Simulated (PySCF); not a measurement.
## EPR calculation of C4H12FSi2

The run: EPR calculation of C4H12FSi2, multiplicity 2. Method and program: UKS B3LYP, pcH-1 on C F H Si, non-relativistic, mean-field spin-orbit, GIAO (PySCF 2.14.0).

It belongs to a series of runs on one base structure; here: H removed from sp3 C.

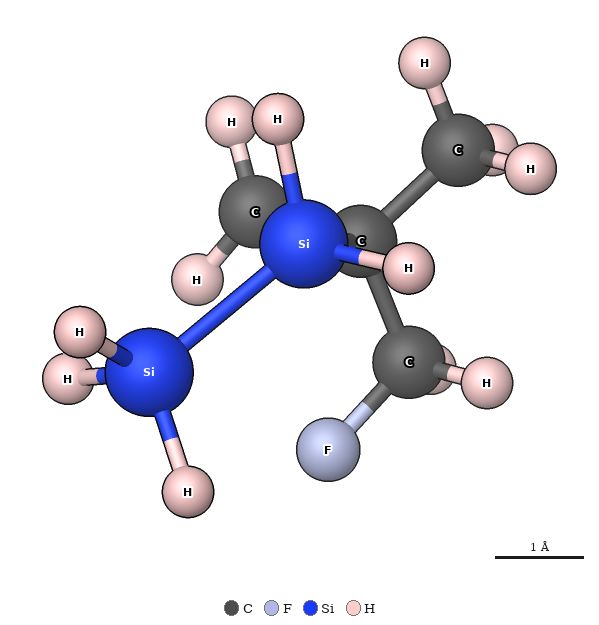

**Figure 1.** The structure (ball-and-stick view, seen at a tilt).

### Input
```
{"job": {"kind": "epr", "basis": "pcH-1"}, "charge": 0, "multiplicity": 2}
C     -0.349116    -0.829356    -1.395171
C     -0.768362    -0.076962    -0.226187
C     -2.105436    -0.538614     0.341842
C     -0.823595     1.423496    -0.479206
F      0.406427     1.920740    -0.847861
Si     0.666743    -0.452541     1.067044
Si     2.753940     0.111919     0.265863
H      0.286364    -0.381504    -2.133547
H     -0.634400    -1.855334    -1.516474
H     -2.913395    -0.306060    -0.352464
H     -2.093492    -1.613043     0.501032
H     -2.317743    -0.052507     1.291861
H     -1.513868     1.668080    -1.295748
H     -1.118278     1.965643     0.425628
H      0.272126     0.238768     2.314381
H      0.457372    -1.877556     1.362716
H      3.753166    -0.713394     0.956996
H      3.106281     1.505041     0.538508
H      2.925464    -0.127565    -1.167452
```

The first line tells a small driver script what to run in PySCF; the rest is the geometry in Å.

Hardware: 1 CPU thread, shared host.

Run as:
```bash
OMP_NUM_THREADS=1 python <driver script> task.json out
```

### Output
```
UKS, coarse grid
  cycle   1  E = -838.38710632  |g| = 4.11e-01
  cycle   2  E = -838.34606024  |g| = 5.50e-01
  cycle   3  E = -838.44977303  |g| = 5.64e-02
  cycle   4  E = -838.45054242  |g| = 2.84e-02
  cycle   5  E = -838.45088336  |g| = 7.71e-03
  cycle   6  E = -838.45091692  |g| = 3.02e-03
  cycle   7  E = -838.45092135  |g| = 1.21e-03
  cycle   8  E = -838.45092367  |g| = 3.05e-04
UKS, final grid
  cycle   1  E = -838.45094389  |g| = 3.22e-04
  cycle   2  E = -838.45094386  |g| = 4.12e-04
  cycle   3  E = -838.45094395  |g| = 4.44e-05
  cycle   4  E = -838.45094395  |g| = 1.76e-05
E = -838.45094395 Eh   <S^2> = 0.7541 (exact 0.7500)
g shifts (ppm)      1          2          3
  rmc          -142       -142       -142
  gc             18         31         11
  oz_so        -264        403        839
  total        -388        293        709
hyperfine (MHz)  atom isotope    a_iso     a_fc   dipolar eigenvalues
    0   13C      76.76      76.86    -74.43    -73.63    148.06
    1   13C     -25.44     -25.45     -4.28     -0.13      4.41
    2   13C      24.19      24.19     -2.14     -1.62      3.76
    3   13C      26.67      26.67     -2.88     -2.21      5.09
    4   19F      16.01      16.02     -3.58     -0.98      4.56
    5  29Si    -133.62    -133.75    -19.65      7.89     11.76
    6  29Si       1.36       1.35     -0.78      0.30      0.49
    7    1H     -59.43     -59.44    -36.18      0.62     35.56
    8    1H     -59.40     -59.41    -36.35      0.77     35.58
    9    1H       0.56       0.56     -3.59     -2.24      5.82
   10    1H       1.47       1.47     -3.02     -2.68      5.70
   11    1H      -0.42      -0.42     -2.36     -1.43      3.79
   12    1H       0.13       0.13     -4.01     -2.04      6.06
   13    1H      -0.28      -0.28     -2.43     -1.67      4.10
   14    1H      59.78      59.77     -2.43     -0.74      3.17
   15    1H      -3.27      -3.27     -3.58     -1.53      5.11
   16    1H      -0.12      -0.12     -0.85     -0.64      1.48
   17    1H       2.70       2.70     -0.88     -0.69      1.57
   18    1H       0.75       0.75     -2.14     -1.76      3.90
```

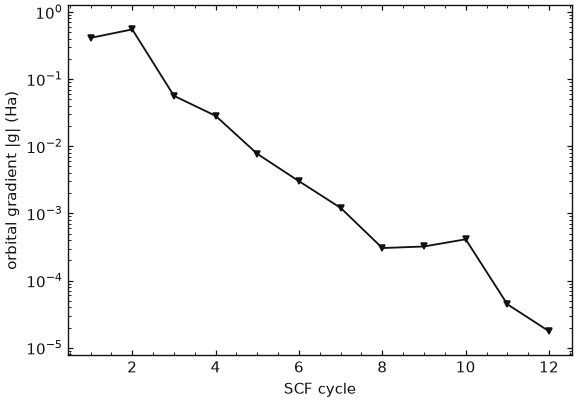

**Figure 2.** Convergence of the self-consistent field: orbital gradient |g| against the SCF cycle. All cycles printed in the log are drawn one after another.

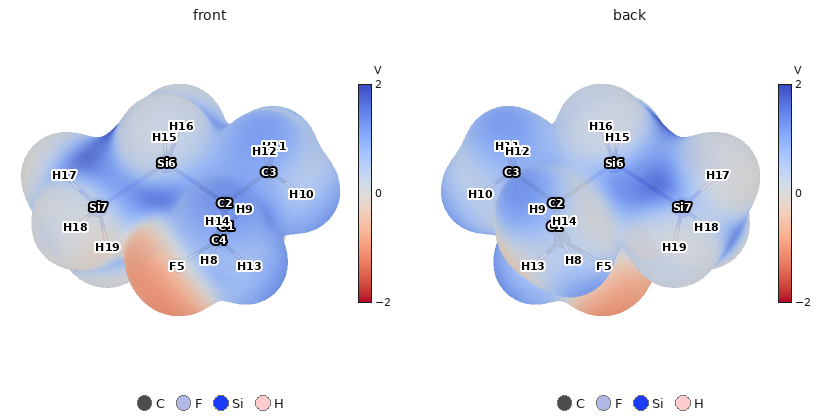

**Figure 3.** The electrostatic potential painted on the density surface at 0.004 e/bohr³, seen at a tilt and from behind; the colour scale runs from red (negative) to blue (positive). A positive charge is drawn to the negative regions and a negative charge to the positive ones.

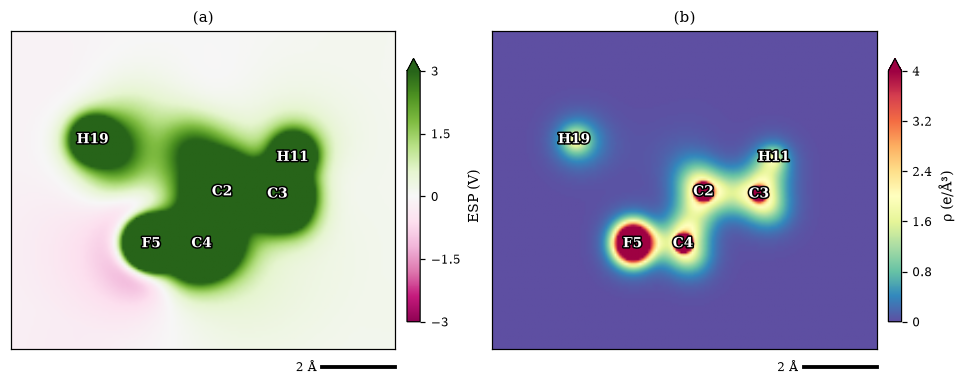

**Figure 4.** (a) electrostatic potential; (b) electron density on the plane of atoms C2, C4 and F5. Atoms in the plane: C, F and H. C–F (1.38 Å): ρ at the midpoint is about 2.1 e/Å³, with its minimum of 1.6 e/Å³ about 0.5 Å from C. C–H (1.09 Å): ρ is about 2 e/Å³ halfway.

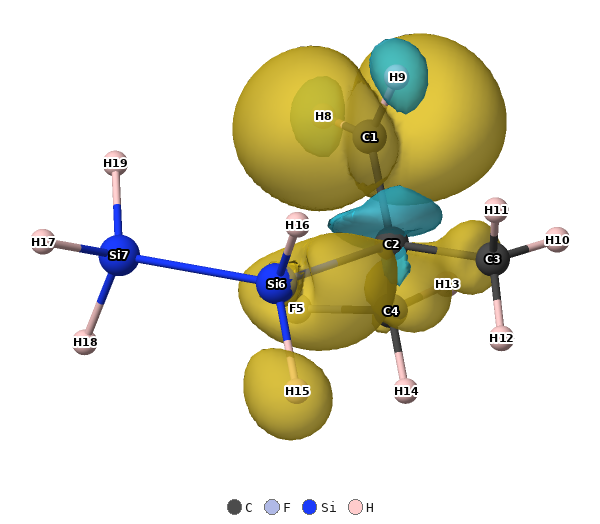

**Figure 5.** Isosurfaces of the spin density (α minus β) at +0.01 (yellow) and −0.01 e/Å³ (cyan), seen from the side. The unpaired spin (1 electron) lies mostly on C1 (about 0.7), Si6 (about 0.1) and C2 (about 0.1), in electrons by Hirshfeld's partition.

### Results in brief

- outcome: converged
- total energy: −838.450944 hartree
- ⟨S²⟩: 0.754
- isotropic g: 2.0025
- wall time: 1.8 min
- peak memory: 1 GiB

Hardware used: one thread of Arm Neoverse V1. The machine was shared with other jobs.
